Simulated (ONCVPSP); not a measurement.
Pseudopotential generation, with input and output: Pb

System: lead (Pb, Z = 82), core [Xe] 4f14 5d10, reference valence 6s1 6p3, valence charge 4.
Method: ONCV potential, PBE, scalar-relativistic, made with ONCVPSP 4.0.1.

## The input
```
# ATOM AND REFERENCE CONFIGURATION
# atsym  z   nc   nv     iexc    psfile
  Pb 82.00   13    2        4      upf
#
#   n    l    f
    1    0    2.00
    2    0    2.00
    2    1    6.00
    3    0    2.00
    3    1    6.00
    3    2   10.00
    4    0    2.00
    4    1    6.00
    4    2   10.00
    4    3   14.00
    5    0    2.00
    5    1    6.00
    5    2   10.00
    6    0    1.00
    6    1    3.00
#
# PSEUDOPOTENTIAL AND OPTIMIZATION
# lmax
    1
#
#   l,   rc,      ep,       ncon, nbas, qcut
    0    1.75    0.00    5    9    3.30
    1    2.45    0.00    4    7    3.90
#
# LOCAL POTENTIAL
# lloc, lpopt,  rc(5),   dvloc0
    4    5    1.40   -0.50
#
# VANDERBILT-KLEINMAN-BYLANDER PROJECTORs
# l, nproj, debl
    0    2    3.50
    1    3    3.10
#
# MODEL CORE CHARGE
# icmod, fcfact, rcfact
    1    0.55    0.00
#
# LOG DERIVATIVE ANALYSIS
# epsh1, epsh2, depsh
   -2.00    5.00    0.02
#
# OUTPUT GRID
# rlmax, drl
    6.00    0.01
#
# TEST CONFIGURATIONS
# ncnf
    4
# nvcnf
#   n    l    f
    2
    6    0    2.00
    6    1    2.00
#
    2
    6    0    2.00
    6    1    1.00
#
    2
    6    0    2.00
    6    1    0.00
#
    2
    6    0    1.00
    6    1    0.00
#
```

Hardware: 1 CPU thread, shared host.

Command:
```bash
oncvpsp.x < Pb.dat > Pb.out
```

## The program's output (extracts)
```
ONCVPSP  (Optimized Norm-Conservinng Vanderbilt PSeudopotential)
scalar-relativistic version 4.0.1

#   n    l    f        energy (Ha)
    1    0    2.00    -3.2391023E+03
    2    0    2.00    -5.7939520E+02
    2    1    6.00    -4.9688890E+02
    3    0    2.00    -1.3913630E+02
    3    1    6.00    -1.1548491E+02
    3    2   10.00    -9.1391597E+01
    4    0    2.00    -3.1553838E+01
    4    1    6.00    -2.3804821E+01
    4    2   10.00    -1.4843775E+01
    4    3   14.00    -4.9508186E+00
    5    0    2.00    -5.3649966E+00
    5    1    6.00    -3.2212843E+00
    5    2   10.00    -8.4058823E-01
    6    0    1.00    -4.8304225E-01
    6    1    3.00    -1.5501384E-01

Reference configufation results
  iterations    22
  all-electron total energy (Ha)   -2.08815864D+04

Begin loop to  construct optimized pseudo wave functions
and semi-local pseudopoentials for all angular momenta

   Wellstate for l =  0  n =  8
     eigenvalue =   3.0170
     asymptotic potential =   3.5170
     half-point radius =  3.3388

Calculating optimized projector #   1

 for l=   0

    Fraction of norm inside rc  0.252523
    Optimizing pswf for qcut=   3.30 a_B^-1,  ecut=   5.44 Ha
    Residual kinetic energy error=  9.16D-03 Ha

    Energy error per electron        Cutoff
         Ha          eV             Ha
         0.01000     0.27211        5.51
         0.00100     0.02721       63.66
         0.00010     0.00272       75.80
         0.00001     0.00027       83.97

Calculating optimized projector #   2

 for l=   0

    Fraction of norm inside rc  0.101159
    Optimizing pswf for qcut=   3.30 a_B^-1,  ecut=   5.44 Ha
    Residual kinetic energy error=  1.73D-01 Ha

    Energy error per electron        Cutoff
         Ha          eV             Ha
         0.01000     0.27211       54.36
         0.00100     0.02721       92.40
         0.00010     0.00272      102.70
         0.00001     0.00027      119.97

   Wellstate for l =  1  n =  9
     eigenvalue =   2.9450
     asymptotic potential =   3.4450
     half-point radius =  4.8678

   Wellstate for l =  1  n = 10
     eigenvalue =   6.0450
     asymptotic potential =   6.5450
     half-point radius =  4.2422

Calculating optimized projector #   1

 for l=   1

    Fraction of norm inside rc  0.291825
    Optimizing pswf for qcut=   3.89 a_B^-1,  ecut=   7.58 Ha
    Residual kinetic energy error=  5.35D-05 Ha

    Energy error per electron        Cutoff
         Ha          eV             Ha
         0.01000     0.27211        2.32
         0.00100     0.02721        5.39
         0.00010     0.00272        7.17
         0.00001     0.00027       15.20

Calculating optimized projector #   2

 for l=   1

    Fraction of norm inside rc  0.111516
    Optimizing pswf for qcut=   3.89 a_B^-1,  ecut=   7.58 Ha
    Residual kinetic energy error=  2.83D-03 Ha

    Energy error per electron        Cutoff
         Ha          eV             Ha
         0.01000     0.27211        6.75
         0.00100     0.02721        8.82
         0.00010     0.00272       19.91
         0.00001     0.00027       26.15

Calculating optimized projector #   3

 for l=   1

    Fraction of norm inside rc  0.120937
    Optimizing pswf for qcut=   3.89 a_B^-1,  ecut=   7.58 Ha
    Residual kinetic energy error=  2.20D-01 Ha

    Energy error per electron        Cutoff
         Ha          eV             Ha
         0.01000     0.27211       13.99
         0.00100     0.02721       26.92
         0.00010     0.00272       43.45
         0.00001     0.00027       49.87

Construct Vanderbilt / Kleinmman-Bylander projectors

B matrix Hermiticity error, ll=   0
   1   2   -3.3034E-04

  Orthonormal projector coefficients  2.5757E+01  4.5310E+00

B matrix Hermiticity error, ll=   1
   1   2    1.4775E-04
   1   3   -1.9322E-04
   2   3    2.0780E-04

  Orthonormal projector coefficients  1.0697E+01  2.4194E+00  2.9346E-01

Model core correction analysis
  based on d2Exc/dn_idn_j

d2excae - all-electron derivatives

   -1.693412D-02   -7.314358D-03
   -8.624770D-03   -4.293050D-03

d2excps - pseudofunction derivatives with no core correction

   -4.142690D-02   -1.516318D-02
   -1.725288D-02   -7.322967D-03

rms 2nd derivative error    1.364849E-02

Polynomial model core charge

d2excps - pseudofunction derivatives with core correction

   -1.739109D-02   -7.602032D-03
   -8.911360D-03   -4.386577D-03

rms 2nd derivative error    3.092171E-04

Pseudoatom total energy   -3.215375

Diagnostic tests using Vanderbilt-Kleinman-Bylander pseudopotentials
  1 or more projectors used as specified by nproj input data

   l    rcore       rmatch      e in        delta e   norm test  slope test

   0   1.7519175   1.8051095  -0.4830422   0.0000039   1.0006984   1.0006266
   0   1.7519175   1.8051095   3.0169577   0.0000025   1.0003531   1.0003531

   1   2.4637608   2.5385659  -0.1550138   0.0000000   1.0000254   0.9999853
   1   2.4637608   2.5385659   2.9449862   0.0000489   1.0002186   1.0002186
   1   2.4637608   2.5385659   6.0449862   0.0000208   1.0002783   1.0002783

 Testing for bound ghosts
   n   l    E NL Schr. Eq   E Basis Diag.   E Cutoff

       0                       -0.571812    112.81  WARNING - GHOST(-)
   1   0       -0.483038       -0.476815    112.81

   2   1       -0.155014       -0.150259     49.55

 Testing for highly-localized positive-energy ghosts
       l    <radius>/rc     E Basis Diag.   E Cutoff

       1        0.261058        4.383269     49.55  WARNING - GHOST(+)

Test configuration 0

   n   l     f        eae           eps        diff
   1   0  2.0000-3239.10229639
   2   0  2.0000 -579.39519628
   2   1  6.0000 -496.88890046
   3   0  2.0000 -139.13629650
   3   1  6.0000 -115.48490567
   3   2 10.0000  -91.39159658
   4   0  2.0000  -31.55383751
   4   1  6.0000  -23.80482086
   4   2 10.0000  -14.84377500
   4   3 14.0000   -4.95081858
   5   0  2.0000   -5.36499665
   5   1  6.0000   -3.22128427
   5   2 10.0000   -0.84058823
   6   0  1.0000   -0.48304225   -0.48303833    3.92D-06
   6   1  3.0000   -0.15501384   -0.15501381    2.22D-08

    Total energies and differences
      AE_ref= -2.08815864D+04  AE_tst= -2.08815864D+04  dif=  0.00D+00
      PS_ref= -3.21537504D+00  PS_tst= -3.21537504D+00  dif= -2.22D-15
      PSP excitation error=  2.22D-15

Test configuration 1

psatom: WARNING lschvkbb convergence error n,l,iter=   1   0   7
ea(ii),et,emin,emax -4.797834E-01 -5.277617E-01 -5.277617E-01 -5.277617E-01
run_config: WARNING for fully non-local PS atom, stg. 1
 WARNING no output for configuration 2

Test configuration 2

psatom: WARNING lschvkbb convergence error n,l,iter=   1   0  13
ea(ii),et,emin,emax -5.209052E-01 -5.729958E-01 -5.729958E-01 -5.729958E-01
run_config: WARNING for fully non-local PS atom, stg. 1
 WARNING no output for configuration 3

Test configuration 3

   n   l     f        eae           eps        diff
   1   0  2.0000-3239.65592507
   2   0  2.0000 -579.94728826
   2   1  6.0000 -497.44129063
   3   0  2.0000 -139.68721944
   3   1  6.0000 -116.03586365
   3   2 10.0000  -91.94254402
   4   0  2.0000  -32.10419988
   4   1  6.0000  -24.35518634
   4   2 10.0000  -15.39411758
   4   3 14.0000   -5.50105429
   5   0  2.0000   -5.91422626
   5   1  6.0000   -3.77095058
   5   2 10.0000   -1.39084196
   6   0  2.0000   -1.00851265   -1.01214224   -3.63D-03

    Total energies and differences
      AE_ref= -2.08815864D+04  AE_tst= -2.08811717D+04  dif=  4.15D-01
      PS_ref= -3.21537504D+00  PS_tst= -2.79856365D+00  dif=  4.17D-01
      PSP excitation error= -2.13D-03

Test configuration 4

   n   l     f        eae           eps        diff
   1   0  2.0000-3240.10002336
   2   0  2.0000 -580.38714100
   2   1  6.0000 -497.88124369
   3   0  2.0000 -140.12685362
   3   1  6.0000 -116.47550149
   3   2 10.0000  -92.38198669
   4   0  2.0000  -32.54357021
   4   1  6.0000  -24.79442974
   4   2 10.0000  -15.83313271
   4   3 14.0000   -5.93987984
   5   0  2.0000   -6.35113799
   5   1  6.0000   -4.20697571
   5   2 10.0000   -1.81672019
   6   0  1.0000   -1.37769866   -1.39589473   -1.82D-02

    Total energies and differences
      AE_ref= -2.08815864D+04  AE_tst= -2.08799807D+04  dif=  1.61D+00
      PS_ref= -3.21537504D+00  PS_tst= -1.59634439D+00  dif=  1.62D+00
      PSP excitation error= -1.33D-02
```

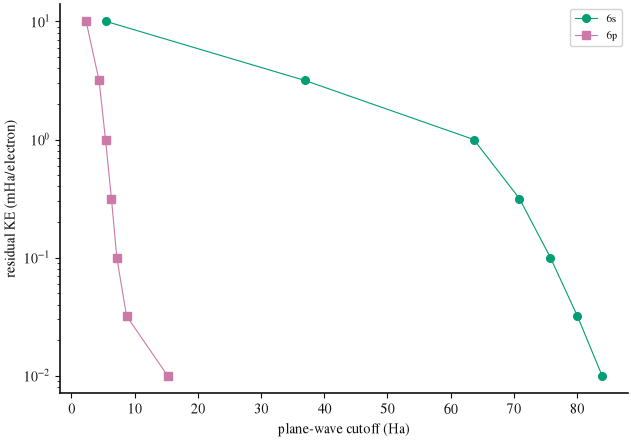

*Residual kinetic energy of the pseudo-waves (the first of each channel, and further valence shells) beyond the plane-wave cutoff, as the generator prints it.*

- Cutoffs for the occupied states: 64 Ha for 1 mHa and 76 Ha for 0.1 mHa per electron. The first is set by 6s.
- Hardest wave at 1 mHa per electron: 6s, with rc = 1.75 bohr and qcut = 3.3 1/bohr. The optimisation minimises, but can't always remove, the kinetic energy above qcut²/2 = 5.4 Ha, and a larger rc would as a rule soften the wave at some cost in transferability.
- Cutoffs for 1 mHa per electron: 6s: 64 Ha; 6p: 5.4 Ha. The potential isn't sound: its ghost test gives GHOST(-) flagged for s at -15.6 eV; GHOST(+) flagged for p at 119.3 eV.

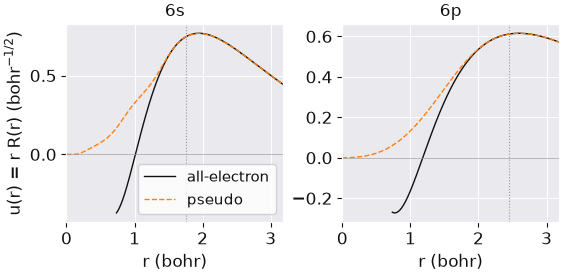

*Pseudo-waves (dashed) against the all-electron radial functions (solid). Dotted lines mark the matching radii. The innermost oscillations of some all-electron curves aren't drawn.*

Pseudo-waves: 6s has no node; 6p has no node.

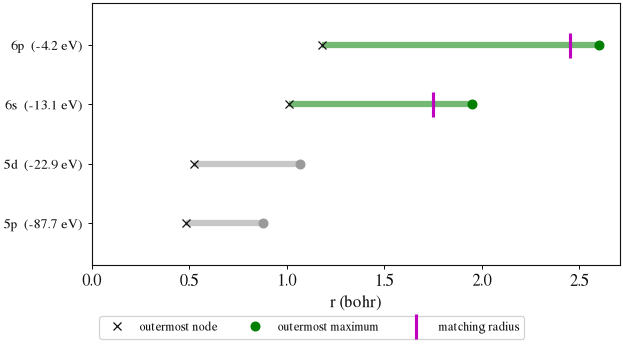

*Outer shells of the all-electron reference atom: each bar runs from the outermost node (or the nucleus) to the outermost maximum of u(r); the tick is the radius chosen for the pseudo-wave. Shells without a tick have no pseudo-wave of their own. Levels, nodes and maxima are from ld1.x, scalar-relativistic.*

- Radii against the shells: 6s: 1.75 bohr, between node and maximum; 6p: 2.45 bohr, between node and maximum.

## Summary

- outcome: generated, with a ghost state
- cutoffs needed: 64 Ha and 76 Ha (the cutoffs at which the residual kinetic energy of the hardest occupied pseudo-wave falls to 1 and 0.1 mHa per electron)
- ghost test: GHOST(-) flagged for s at -15.6 eV; GHOST(+) flagged for p at 119.3 eV
- configuration tests: 2 of 4 tests not solved
- rms error of d²Exc/dni dnj: 13.65 mHa without and 0.31 mHa with the model core
- largest excitation error among the tests solved: -362 meV (all-electron minus pseudo) for 6s1 6p0
- range over which the phases arctan(r R′/R) at the test radius agree within 0.05 rad (a looser test near the poles than one of phase shifts): p: up to about 4.3 Ha; s: not judged, the stored energies step over a narrow level; d: not judged, local potential alone; f: not judged, local potential alone
- wall time: 2.9 s

## Notes

The potential has a bound ghost state, so it can't be used as it stands. An excitation error of 362 meV in its own tests makes this a poorly transferable potential. Warnings of the program, in the generation or the tests: psatom: WARNING lschvkbb convergence error n,l,iter= 1 0 13; psatom: WARNING lschvkbb convergence error n,l,iter= 1 0 7.
